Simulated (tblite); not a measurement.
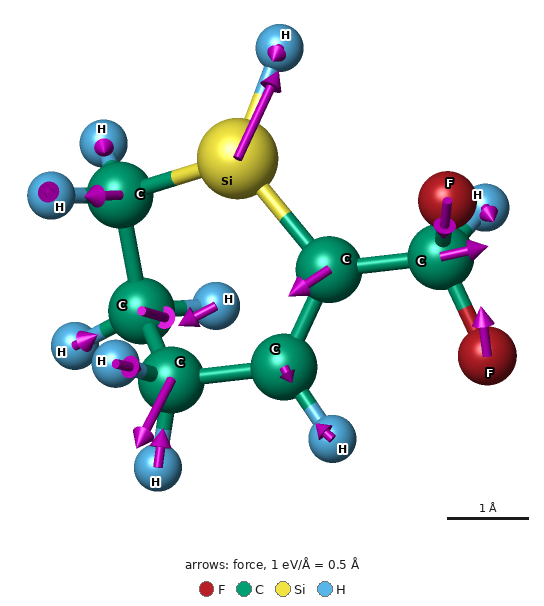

Starting geometry of C6H9F2Si (charge +1) with the computed forces as purple arrows. Style: ball-and-stick. Shown at a tilt.

Level of theory: GFN2-xTB geometry optimisation, gas phase (tblite). 

> What follows when this structure is relaxed?

It isn't relaxed: the largest force vector, on the Si atom, is 2.56 eV/Å. The final displacements have little in common with the starting forces (cosine between the two patterns 0.30). After 123 geometry steps the energy has fallen by 0.907 eV. An F atom moves most after the best rigid fit: 2.09 Å. By element the largest moves are F 2.09 Å, H 1.59 Å, Si 0.34 Å, C 0.33 Å. Some distances before and after: C–Si 2.897 → 3.225 Å, C–H 1.140 → 1.097 Å, H–Si 1.485 → 1.451 Å, C–H 1.125 → 1.091 Å. Bond angles that change, for instance: C–Si–H 116.7° → 132.5°, C–Si–C 114.9° → 104.4°, C–C–Si 124.7° → 115.4°. Among other motions, torsion angles change about C–C by about 90°, C–C by about 25°, C–C by about 25°. Cost: 1 s on 1 thread of Arm Neoverse V1 (shared host).
